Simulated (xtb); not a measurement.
Energy and gradient calculation, with input and output: C2H9AsOSi

The run: energy and gradient calculation of C2H9AsOSi. Method and program: GFN1-xTB (xtb 6.7.1).

The geometry was optimised with GFN1-xTB.

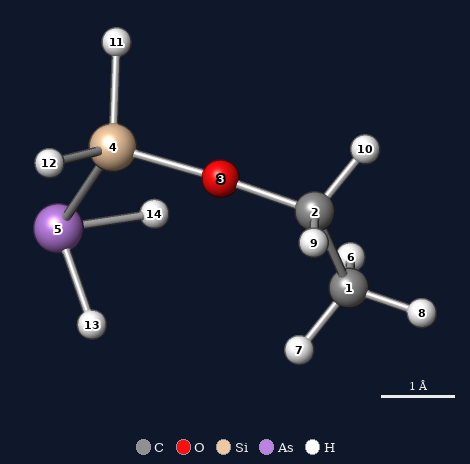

The structure as given in the input (ball-and-stick view, seen at a tilt; atoms are numbered from 1 in the order of the input). Bond lengths as drawn: As–H 1.50 Å, As–Si 2.33 Å, C–C 1.52 Å, C–H 1.09 to 1.10 Å, C–O 1.41 Å, H–Si 1.46 Å and O–Si 1.62 Å.

**The input (struc.xyz)**
```
14

C     -1.113278     0.040489     1.498942
C      0.244520    -0.642479     1.375414
O      0.776363    -0.451584     0.085337
Si     1.265308    -0.155543    -1.427343
As    -0.218427     1.121630    -2.695203
H     -1.807895    -0.373623     0.768289
H     -1.011788     1.110068     1.315811
H     -1.515478    -0.113157     2.500103
H      0.941236    -0.226662     2.116988
H      0.139902    -1.720030     1.565655
H      1.520626    -1.462443    -2.017015
H      2.572744     0.472796    -1.298306
H     -0.409059     2.090211    -1.568394
H     -1.384784     0.310367    -2.220279
```

**File .CHRG**
```
0
```

**File .UHF**
```
0
```

Launched with:
```bash
xtb struc.xyz --gfn 1 --acc 0.01 --grad --parallel 1 > run.log 2> xtb.err
```

**Log**
```
* xtb version 6.7.1
   ID    Z sym.   atoms
    1    6 C      1, 2
    2    8 O      3
    3   14 Si     4
    4   33 As     5
    5    1 H      6-14

           -------------------------------------------------
          |                Calculation Setup                |
           -------------------------------------------------

          program call               : xtb struc.xyz --gfn 1 --acc 0.01 --grad --parallel 1
          coordinate file            : struc.xyz
          omp threads                :                     1

           -------------------------------------------------
          |                 G F N 1 - x T B                 |
           -------------------------------------------------

      * Hamiltonian:
        H0-scaling (s, p, d)           1.850000    2.250000    2.000000
        zeta-weighting                 0.000000
      * Dispersion:
        s8                             2.400000
        a1                             0.630000
        a2                             5.000000
        s9                             0.000000
      * Repulsion:
        kExp                           1.500000
        rExp                           1.000000
      * Coulomb:
        alpha                          2.000000
        third order                    atomic
        anisotropic                    false
      * Halogen bond correction:
        rad-scale                      1.300000
        damping                        0.440000

          ...................................................
          :                      SETUP                      :
          :.................................................:
          :  # basis functions                  50          :
          :  # atomic orbitals                  48          :
          :  # shells                           30          :
          :  # electrons                        32          :
          :  # halogen bonds                     0          :
          :  max. iterations                   250          :
          :  Hamiltonian                  GFN1-xTB          :
          :  restarted?                      false          :
          :  GBSA solvation                  false          :
          :  PC potential                    false          :
          :  electronic temp.          300.0000000     K    :
          :  accuracy                    0.0100000          :
          :  -> integral cutoff          0.4500000E+02      :
          :  -> integral neglect         0.1000000E-09      :
          :  -> SCF convergence          0.1000000E-07 Eh   :
          :  -> wf. convergence          0.2000000E-06 e    :
          :  Broyden damping             0.4000000          :
          :  net charge                          0          :
          :  unpaired electrons                  0          :
          ...................................................

 iter      E             dE          RMSdq      gap      omega  full diag
   1    -18.1588303 -0.181588E+02  0.654E+00    4.90       0.0  T
   2    -18.1806589 -0.218286E-01  0.424E+00    4.92       1.0  T
   3    -17.9472494  0.233409E+00  0.326E+00    3.77       1.0  T
   4    -18.2460833 -0.298834E+00  0.429E-01    5.04       1.0  T
   5    -18.2483260 -0.224269E-02  0.704E-02    5.06       1.0  T
   6    -18.2483996 -0.735974E-04  0.158E-02    5.06       1.7  T
   7    -18.2484008 -0.119490E-05  0.817E-03    5.06       3.3  T
   8    -18.2484014 -0.655919E-06  0.258E-03    5.06      10.4  T
   9    -18.2484015 -0.306319E-07  0.509E-04    5.06      52.5  T
  10    -18.2484015 -0.239431E-08  0.557E-05    5.06     479.8  T
  11    -18.2484015 -0.331646E-10  0.140E-05    5.06    1909.2  T
  12    -18.2484015 -0.210321E-11  0.317E-06    5.06    8421.0  T
  13    -18.2484015 -0.781597E-13  0.974E-07    5.06   27452.8  T
  14    -18.2484015  0.000000E+00  0.324E-07    5.06   82379.2  T

   *** convergence criteria satisfied after 14 iterations ***

         #    Occupation            Energy/Eh            Energy/eV
      -------------------------------------------------------------
         1        2.0000           -0.7785895             -21.1865
       ...           ...                  ...                  ...
        10        2.0000           -0.5117163             -13.9245
        11        2.0000           -0.4807541             -13.0820
        12        2.0000           -0.4774062             -12.9909
        13        2.0000           -0.4620556             -12.5732
        14        2.0000           -0.4308858             -11.7250
        15        2.0000           -0.4306849             -11.7195
        16        2.0000           -0.3717556             -10.1160 (HOMO)
        17                         -0.1857735              -5.0552 (LUMO)
        18                         -0.1809299              -4.9234
        19                         -0.1471552              -4.0043
        20                         -0.1258880              -3.4256
        21                         -0.1247286              -3.3940
       ...                                ...                  ...
        48                          1.5986818              43.5023
      -------------------------------------------------------------
                  HL-Gap            0.1859820 Eh            5.0608 eV
             Fermi-level           -0.2787645 Eh           -7.5856 eV

 SCC (total)                   0 d,  0 h,  0 min,  0.018 sec
 SCC setup                      ...        0 min,  0.000 sec (  0.580%)
 Dispersion                     ...        0 min,  0.000 sec (  0.327%)
 classical contributions        ...        0 min,  0.000 sec (  0.106%)
 integral evaluation            ...        0 min,  0.004 sec ( 22.557%)
 iterations                     ...        0 min,  0.005 sec ( 29.740%)
 molecular gradient             ...        0 min,  0.008 sec ( 45.820%)
 printout                       ...        0 min,  0.000 sec (  0.803%)

         :::::::::::::::::::::::::::::::::::::::::::::::::::::
         ::                     SUMMARY                     ::
         :::::::::::::::::::::::::::::::::::::::::::::::::::::
         :: total energy             -18.098250393455 Eh    ::
         :: gradient norm              0.000078304493 Eh/a0 ::
         :: HOMO-LUMO gap              5.060829036903 eV    ::
         ::.................................................::
         :: SCC energy               -18.248401474737 Eh    ::
         :: -> electrostatic           0.033058646263 Eh    ::
         :: repulsion energy           0.155477654765 Eh    ::
         :: dispersion energy         -0.005326573482 Eh    ::
         :: halogen bond corr.         0.000000000000 Eh    ::
         :: add. restraining           0.000000000000 Eh    ::
         :: total charge               0.000000000000 e     ::
         :::::::::::::::::::::::::::::::::::::::::::::::::::::

           -------------------------------------------------
          |                Property Printout                |
           -------------------------------------------------

    * Orbital Energies and Occupations

         #    Occupation            Energy/Eh            Energy/eV
      -------------------------------------------------------------
         1        2.0000           -0.7785895             -21.1865
       ...           ...                  ...                  ...
         4        2.0000           -0.6389707             -17.3873
         5        2.0000           -0.5998906             -16.3239
         6        2.0000           -0.5925066             -16.1229
         7        2.0000           -0.5664001             -15.4125
         8        2.0000           -0.5356431             -14.5756
         9        2.0000           -0.5234711             -14.2444
        10        2.0000           -0.5117163             -13.9245
        11        2.0000           -0.4807541             -13.0820
        12        2.0000           -0.4774062             -12.9909
        13        2.0000           -0.4620556             -12.5732
        14        2.0000           -0.4308858             -11.7250
        15        2.0000           -0.4306849             -11.7195
        16        2.0000           -0.3717556             -10.1160 (HOMO)
        17                         -0.1857735              -5.0552 (LUMO)
        18                         -0.1809299              -4.9234
        19                         -0.1471552              -4.0043
        20                         -0.1258880              -3.4256
        21                         -0.1247286              -3.3940
        22                         -0.1220902              -3.3222
        23                         -0.1057331              -2.8771
        24                         -0.0828172              -2.2536
        25                         -0.0751596              -2.0452
        26                         -0.0594688              -1.6182
        27                         -0.0450825              -1.2268
       ...                                ...                  ...
        48                          1.5986818              43.5023
      -------------------------------------------------------------
                  HL-Gap            0.1859820 Eh            5.0608 eV
             Fermi-level           -0.2787645 Eh           -7.5856 eV

  Mulliken/CM5 charges         n(s)   n(p)   n(d)
     1C    -0.10214 -0.25019   1.014  3.088  0.000
     2C     0.21262  0.13323   0.988  2.800  0.000
     3O    -0.39943 -0.46342   1.622  4.777  0.000
     4Si    0.30092  0.09579   1.180  1.716  0.804
     5As    0.04076 -0.05894   1.779  3.147  0.033
     6H     0.04125  0.09523   0.959  0.000  0.000
     7H     0.04126  0.09523   0.959  0.000  0.000
     8H     0.02952  0.08123   0.970  0.000  0.000
     9H     0.02508  0.08688   0.975  0.000  0.000
    10H     0.02509  0.08688   0.975  0.000  0.000
    11H    -0.08290  0.00770   1.083  0.000  0.000
    12H    -0.08285  0.00776   1.083  0.000  0.000
    13H    -0.02459  0.04130   1.025  0.000  0.000
    14H    -0.02459  0.04131   1.025  0.000  0.000

Wiberg/Mayer (AO) data.
largest (>0.10) Wiberg bond orders for each atom

 ---------------------------------------------------------------------------
     #   Z sym  total        # sym  WBO       # sym  WBO       # sym  WBO
 ---------------------------------------------------------------------------
     1   6 C    3.996 --     2 C    1.011     8 H    0.987     7 H    0.986
                             6 H    0.986
     2   6 C    3.905 --     1 C    1.011     9 H    0.977    10 H    0.977
                             3 O    0.909
     3   8 O    2.390 --     4 Si   1.407     2 C    0.909
     4  14 Si   4.507 --     3 O    1.407     5 As   1.071    11 H    0.934
                            12 H    0.934
     5  33 As   3.032 --     4 Si   1.071    14 H    0.940    13 H    0.940
     6   1 H    1.005 --     1 C    0.986
     7   1 H    1.005 --     1 C    0.986
     8   1 H    1.003 --     1 C    0.987
     9   1 H    1.010 --     2 C    0.977
    10   1 H    1.010 --     2 C    0.977
    11   1 H    0.990 --     4 Si   0.934
    12   1 H    0.990 --     4 Si   0.934
    13   1 H    1.003 --     5 As   0.940
    14   1 H    1.003 --     5 As   0.940
 ---------------------------------------------------------------------------

Topologies differ in total number of bonds
Writing topology from bond orders to xtbtopo.mol

 dipole moment from electron density (au)
     X       Y       Z
  -0.4316  -0.0641   0.8044  total (Debye):    2.326

           -------------------------------------------------
          | TOTAL ENERGY              -18.098250393455 Eh   |
          | GRADIENT NORM               0.000078304493 Eh/α |
          | HOMO-LUMO GAP               5.060829036903 eV   |
           -------------------------------------------------

------------------------------------------------------------------------
------------------------------------------------------------------------
 total:
 *  cpu-time:     0 d,  0 h,  0 min,  0.027 sec
 * ratio c/w:     1.000 speedup
 SCF:
 *  cpu-time:     0 d,  0 h,  0 min,  0.018 sec
 * ratio c/w:     1.000 speedup
```

**Results in brief**

```csv
quantity,value
outcome,converged
electrons treated,32
total energy,−18.098250 hartree
dispersion energy,−0.005327 hartree
basis functions,50
largest force,0.003 eV/Å
HOMO,−10.12 eV
LUMO,−5.06 eV
dipole moment,2.33 D
hardware,"1 thread of Intel Xeon @ 2.70GHz, 189 GiB of memory available, shared host"
peak memory,0.071 GiB
```

Settings chosen away from the usual ones: method = gfn1-xtb; task = gradient; x = {"accuracy": 0.01}; geo = {"prev": "A"}.
